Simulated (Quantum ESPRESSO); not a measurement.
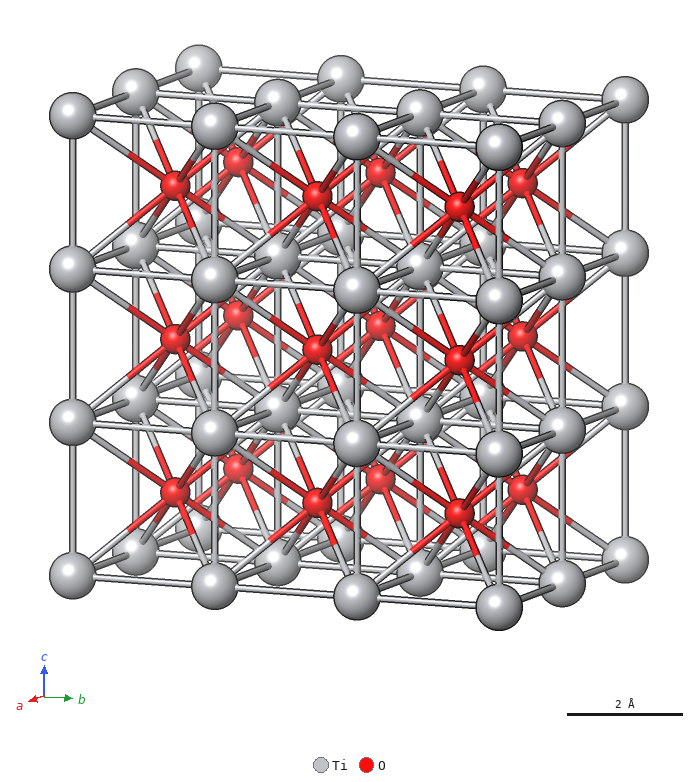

*The input geometry (ball-and-stick view of the cell of the calculation, repeated 2 × 3 × 3, seen slightly off an axis).*

Near neighbours in the crystal (not all of them lie inside the picture): Ti has 8 O at 2.35 Å and 6 Ti at 2.71 Å; O has 8 Ti at 2.35 Å.

# TiO: single-point calculation (part 1 of 2)

TiO (Pm-3m, 2 atoms in the cell), computed with Kohn-Sham DFT of a periodic cell, PBEsol, DFT+U, GBRV 1.5 PBEsol, spin-polarised (Quantum ESPRESSO 7.5).

The structure was built on a prototype by a generator; it need not be a known phase.

### Input
```
&CONTROL
  calculation = 'scf'
  prefix = 'pwscf'
  outdir = './tmp'
  pseudo_dir = './pseudo'
  tprnfor = .true.
  disk_io = 'nowf'
/
&SYSTEM
  ibrav = 0
  nat = 2
  ntyp = 2
  ecutwfc = 45
  ecutrho = 360
  nbnd = 18
  occupations = 'smearing'
  smearing = 'gaussian'
  degauss = 0.00367493
  nspin = 2
  starting_magnetization(1) = 0.1667
  starting_magnetization(2) = 0
  nosym = .true.
  starting_ns_eigenvalue(1,1,1) = 0
  starting_ns_eigenvalue(2,1,1) = 0
  starting_ns_eigenvalue(3,1,1) = 0
  starting_ns_eigenvalue(4,1,1) = 1
  starting_ns_eigenvalue(5,1,1) = 1
  starting_ns_eigenvalue(1,2,1) = 0
  starting_ns_eigenvalue(2,2,1) = 0
  starting_ns_eigenvalue(3,2,1) = 0
  starting_ns_eigenvalue(4,2,1) = 0
  starting_ns_eigenvalue(5,2,1) = 0
/
&ELECTRONS
  conv_thr = 5d-07
  electron_maxstep = 100
  mixing_beta = 0.3
  mixing_ndim = 12
  mixing_fixed_ns = 8
/
ATOMIC_SPECIES
Ti    47.8670 ti_pbesol_v1.4.uspp.F.UPF
O     15.9990 o_pbesol_v1.2.uspp.F.UPF
CELL_PARAMETERS angstrom
   2.7083400800    0.0000000000    0.0000000000
   0.0000000000    2.7083400800    0.0000000000
   0.0000000000    0.0000000000    2.7083400800
ATOMIC_POSITIONS crystal
Ti     0.0000000000    0.0000000000    0.0000000000
O      0.5000000000    0.5000000000    0.5000000000
K_POINTS automatic
5 5 5 0 0 0
HUBBARD {ortho-atomic}
U Ti-3d 6.0
J0 Ti-3d 0.8
```

Run on 1 thread of Intel Xeon (Sapphire Rapids), 16 GiB of memory available, shared host.

Launch command:
```bash
OMP_NUM_THREADS=1 pw.x -in pw.in > pw.out
```

### Output
```
This program is part of the open-source Quantum ESPRESSO suite
     for quantum simulation of materials; please cite
         "P. Giannozzi et al., J. Phys.:Condens. Matter 21 395502 (2009);
         "P. Giannozzi et al., J. Phys.:Condens. Matter 29 465901 (2017);
         "P. Giannozzi et al., J. Chem. Phys. 152 154105 (2020);
          URL
     in publications or presentations arising from this work. More details at

     G-vector sticks info
     --------------------
     sticks:   dense  smooth     PW     G-vecs:    dense   smooth      PW
     Sum         749     373    121                15515     5449     949

     Using Slab Decomposition

     bravais-lattice index     =            0
     lattice parameter (alat)  =       5.1180  a.u.
     unit-cell volume          =     134.0622 (a.u.)^3
     number of atoms/cell      =            2
     number of atomic types    =            2
     number of electrons       =        18.00
     number of Kohn-Sham states=           18
     kinetic-energy cutoff     =      45.0000  Ry
     charge density cutoff     =     360.0000  Ry
     scf convergence threshold =      5.0E-07
     mixing beta               =       0.3000
     number of iterations used =           12  plain     mixing
     Exchange-correlation= SLA  PW   PSX  PSC
                           (   1   4  10   8   0   0   0)
     Hubbard projectors: ortho-atomic
     Hubbard parameters of DFT+U (Dudarev formulation) in eV:
     U(Ti-3d) =  6.0000
     J0(Ti-3d) =  0.8000

     Internal variables: lda_plus_u =T, lda_plus_u_kind = 0

     Internal variables: orbital_resolved =F, hub_pot_fix =F, apply_U = F

     celldm(1)=   5.118021  celldm(2)=   0.000000  celldm(3)=   0.000000
     celldm(4)=   0.000000  celldm(5)=   0.000000  celldm(6)=   0.000000

     crystal axes: (cart. coord. in units of alat)
               a(1) = (   1.000000   0.000000   0.000000 )
               a(2) = (   0.000000   1.000000   0.000000 )
               a(3) = (   0.000000   0.000000   1.000000 )

     reciprocal axes: (cart. coord. in units 2 pi/alat)
               b(1) = (  1.000000  0.000000  0.000000 )
               b(2) = (  0.000000  1.000000  0.000000 )
               b(3) = (  0.000000  0.000000  1.000000 )

     PseudoPot. # 1 for Ti read from file:
     ti_pbesol_v1.4.uspp.F.UPF
     Pseudo is Ultrasoft + core correction, Zval = 12.0
     Generated by new atomic code, or converted to UPF format
     Using radial grid of  851 points,  6 beta functions with:
                l(1) =   0
                l(2) =   0
                l(3) =   1
                l(4) =   1
                l(5) =   2
                l(6) =   2
     Q(r) pseudized with  6 coefficients,  rinner =    1.000   1.000   1.000
                                                       1.000   1.000

     PseudoPot. # 2 for O  read from file:
     o_pbesol_v1.2.uspp.F.UPF
     Pseudo is Ultrasoft + core correction, Zval =  6.0
     Generated by new atomic code, or converted to UPF format
     Using radial grid of  737 points,  5 beta functions with:
                l(1) =   0
                l(2) =   0
                l(3) =   1
                l(4) =   1
                l(5) =   2
     Q(r) pseudized with  8 coefficients,  rinner =    0.900   0.900   0.900
                                                       0.900   0.900

     atomic species   valence    mass     pseudopotential
     Ti               12.00    47.86700     Ti( 1.00)
     O                 6.00    15.99900     O ( 1.00)

     Starting magnetic structure
     atomic species   magnetization
     Ti              0.167
     O               0.000

     No symmetry found

   Cartesian axes

     site n.     atom                  positions (alat units)
         1        Ti     tau(   1) = (   0.0000000   0.0000000   0.0000000  )
         2        O      tau(   2) = (   0.5000000   0.5000000   0.5000000  )

     number of k points=    63  Gaussian smearing, width (Ry)=  0.0037
                       cart. coord. in units 2pi/alat
        k(    1) = (   0.0000000   0.0000000   0.0000000), wk =   0.0080000
        k(    2) = (   0.0000000   0.0000000   0.2000000), wk =   0.0160000
        k(    3) = (   0.0000000   0.0000000   0.4000000), wk =   0.0160000
        k(    4) = (   0.0000000   0.2000000   0.0000000), wk =   0.0160000
        k(    5) = (   0.0000000   0.2000000   0.2000000), wk =   0.0160000
        k(    6) = (   0.0000000   0.2000000   0.4000000), wk =   0.0160000
        k(    7) = (   0.0000000   0.2000000  -0.4000000), wk =   0.0160000
        k(    8) = (   0.0000000   0.2000000  -0.2000000), wk =   0.0160000
        k(    9) = (   0.0000000   0.4000000   0.0000000), wk =   0.0160000
        k(   10) = (   0.0000000   0.4000000   0.2000000), wk =   0.0160000
        k(   11) = (   0.0000000   0.4000000   0.4000000), wk =   0.0160000
        k(   12) = (   0.0000000   0.4000000  -0.4000000), wk =   0.0160000
        k(   13) = (   0.0000000   0.4000000  -0.2000000), wk =   0.0160000
        k(   14) = (   0.2000000   0.0000000   0.0000000), wk =   0.0160000
        k(   15) = (   0.2000000   0.0000000   0.2000000), wk =   0.0160000
        k(   16) = (   0.2000000   0.0000000   0.4000000), wk =   0.0160000
        k(   17) = (   0.2000000   0.0000000  -0.4000000), wk =   0.0160000
        k(   18) = (   0.2000000   0.0000000  -0.2000000), wk =   0.0160000
        k(   19) = (   0.2000000   0.2000000   0.0000000), wk =   0.0160000
        k(   20) = (   0.2000000   0.2000000   0.2000000), wk =   0.0160000
        k(   21) = (   0.2000000   0.2000000   0.4000000), wk =   0.0160000
        k(   22) = (   0.2000000   0.2000000  -0.4000000), wk =   0.0160000
        k(   23) = (   0.2000000   0.2000000  -0.2000000), wk =   0.0160000
        k(   24) = (   0.2000000   0.4000000   0.0000000), wk =   0.0160000
        k(   25) = (   0.2000000   0.4000000   0.2000000), wk =   0.0160000
        k(   26) = (   0.2000000   0.4000000   0.4000000), wk =   0.0160000
        k(   27) = (   0.2000000   0.4000000  -0.4000000), wk =   0.0160000
        k(   28) = (   0.2000000   0.4000000  -0.2000000), wk =   0.0160000
        k(   29) = (   0.2000000  -0.4000000   0.0000000), wk =   0.0160000
        k(   30) = (   0.2000000  -0.4000000   0.2000000), wk =   0.0160000
        k(   31) = (   0.2000000  -0.4000000   0.4000000), wk =   0.0160000
        k(   32) = (   0.2000000  -0.4000000  -0.4000000), wk =   0.0160000
        k(   33) = (   0.2000000  -0.4000000  -0.2000000), wk =   0.0160000
        k(   34) = (   0.2000000  -0.2000000   0.0000000), wk =   0.0160000
        k(   35) = (   0.2000000  -0.2000000   0.2000000), wk =   0.0160000
        k(   36) = (   0.2000000  -0.2000000   0.4000000), wk =   0.0160000
        k(   37) = (   0.2000000  -0.2000000  -0.4000000), wk =   0.0160000
        k(   38) = (   0.2000000  -0.2000000  -0.2000000), wk =   0.0160000
        k(   39) = (   0.4000000   0.0000000   0.0000000), wk =   0.0160000
        k(   40) = (   0.4000000   0.0000000   0.2000000), wk =   0.0160000
        k(   41) = (   0.4000000   0.0000000   0.4000000), wk =   0.0160000
        k(   42) = (   0.4000000   0.0000000  -0.4000000), wk =   0.0160000
        k(   43) = (   0.4000000   0.0000000  -0.2000000), wk =   0.0160000
        k(   44) = (   0.4000000   0.2000000   0.0000000), wk =   0.0160000
        k(   45) = (   0.4000000   0.2000000   0.2000000), wk =   0.0160000
        k(   46) = (   0.4000000   0.2000000   0.4000000), wk =   0.0160000
        k(   47) = (   0.4000000   0.2000000  -0.4000000), wk =   0.0160000
        k(   48) = (   0.4000000   0.2000000  -0.2000000), wk =   0.0160000
        k(   49) = (   0.4000000   0.4000000   0.0000000), wk =   0.0160000
        k(   50) = (   0.4000000   0.4000000   0.2000000), wk =   0.0160000
        k(   51) = (   0.4000000   0.4000000   0.4000000), wk =   0.0160000
        k(   52) = (   0.4000000   0.4000000  -0.4000000), wk =   0.0160000
        k(   53) = (   0.4000000   0.4000000  -0.2000000), wk =   0.0160000
        k(   54) = (   0.4000000  -0.4000000   0.0000000), wk =   0.0160000
        k(   55) = (   0.4000000  -0.4000000   0.2000000), wk =   0.0160000
        k(   56) = (   0.4000000  -0.4000000   0.4000000), wk =   0.0160000
        k(   57) = (   0.4000000  -0.4000000  -0.4000000), wk =   0.0160000
        k(   58) = (   0.4000000  -0.4000000  -0.2000000), wk =   0.0160000
        k(   59) = (   0.4000000  -0.2000000   0.0000000), wk =   0.0160000
        k(   60) = (   0.4000000  -0.2000000   0.2000000), wk =   0.0160000
        k(   61) = (   0.4000000  -0.2000000   0.4000000), wk =   0.0160000
        k(   62) = (   0.4000000  -0.2000000  -0.4000000), wk =   0.0160000
        k(   63) = (   0.4000000  -0.2000000  -0.2000000), wk =   0.0160000

     Dense  grid:    15515 G-vectors     FFT dimensions: (  32,  32,  32)

     Smooth grid:     5449 G-vectors     FFT dimensions: (  24,  24,  24)

     Check: negative core charge=   -0.000015
     Generating pointlists ...
     new r_m :   0.3572 (alat units)  1.8283 (a.u.) for type    1
     new r_m :   0.3572 (alat units)  1.8283 (a.u.) for type    2

     Initial potential from superposition of free atoms

     starting charge      17.0000, renormalised to      18.0000

     negative rho (up, down):  5.178E-04 3.694E-04
     Number of Hubbard iterations with fixed ns =  8

     STARTING HUBBARD OCCUPATIONS:

     =================== HUBBARD OCCUPATIONS ===================
     ------------------------ ATOM    1 ------------------------
     Tr[ns(  1)] (up, down, total) =   1.00000  0.00000  1.00000
     Atomic magnetic moment for atom   1 =   1.00000
     SPIN  1
     eigenvalues:
       0.200  0.200  0.200  0.200  0.200
     eigenvectors (columns):
       1.000  0.000  0.000  0.000  0.000
       0.000  1.000  0.000  0.000  0.000
       0.000  0.000  1.000  0.000  0.000
       0.000  0.000  0.000  1.000  0.000
       0.000  0.000  0.000  0.000  1.000
     occupation matrix ns (before diag.):
       0.200  0.000  0.000  0.000  0.000
       0.000  0.200  0.000  0.000  0.000
       0.000  0.000  0.200  0.000  0.000
       0.000  0.000  0.000  0.200  0.000
       0.000  0.000  0.000  0.000  0.200
     SPIN  2
     eigenvalues:
       0.000  0.000  0.000  0.000  0.000
     eigenvectors (columns):
       1.000  0.000  0.000  0.000  0.000
       0.000  1.000  0.000  0.000  0.000
       0.000  0.000  1.000  0.000  0.000
       0.000  0.000  0.000  1.000  0.000
       0.000  0.000  0.000  0.000  1.000
     occupation matrix ns (before diag.):
       0.000  0.000  0.000  0.000  0.000
       0.000  0.000  0.000  0.000  0.000
       0.000  0.000  0.000  0.000  0.000
       0.000  0.000  0.000  0.000  0.000
       0.000  0.000  0.000  0.000  0.000

     Number of occupied Hubbard levels =    1.0000

     Atomic wfc used for Hubbard projectors are orthogonalized
```

Timing: the PBEsol+U single point behind this (2 atoms in its input) took 16 s of wall time on one thread of Intel Xeon Platinum 8488C (Sapphire Rapids). The machine was shared, so the time is rough.
